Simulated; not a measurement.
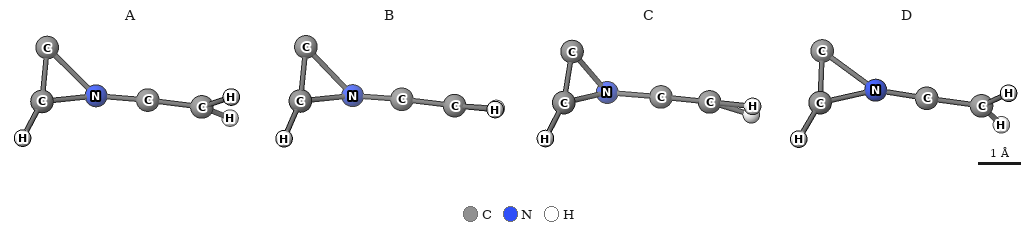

4 geometries from one relaxation of C₄H₃N, in shuffled order. The picture is a ball-and-stick view, seen from a free direction.



Method: RKS PBE-D4/def2-SVP. (force threshold 0.03 eV/Å; at most 250 steps)

> Put them in the order of the run, from the start to the converged end.

C, B, A, D. They are steps 0, 3, 5, 12, at +244.8 kcal/mol, +58.2 kcal/mol, +9.19 kcal/mol relative to the last. The energy falls by 244.8 kcal/mol in 11 accepted moves (12 points after the start). The largest force component goes from 24 to 0.028 eV/Å. The line search rejected the trial step at point 10 of the run, counted from 0. The largest move after the best rigid fit is that of an H atom, 0.85 Å. By element the largest moves are H 0.85 Å, N 0.75 Å, C 0.41 Å. Among the contacts that change: H–H 0.488 → 1.894 Å, C–N 1.359 → 1.234 Å, C–N 1.507 → 1.384 Å, C–C 1.202 → 1.322 Å. Bonds break, among them: H–H (0.49 → 1.89 Å). Among the angles between lasting bonds that change: H–C–H 26.6° → 118.3°, C–C–H 179.6° → 120.9°, C–N–C 114.3° → 156.5°. Cost: 18 s on 2 threads of Intel Xeon Platinum 8259CL @ 2.50GHz, with other jobs on the host.
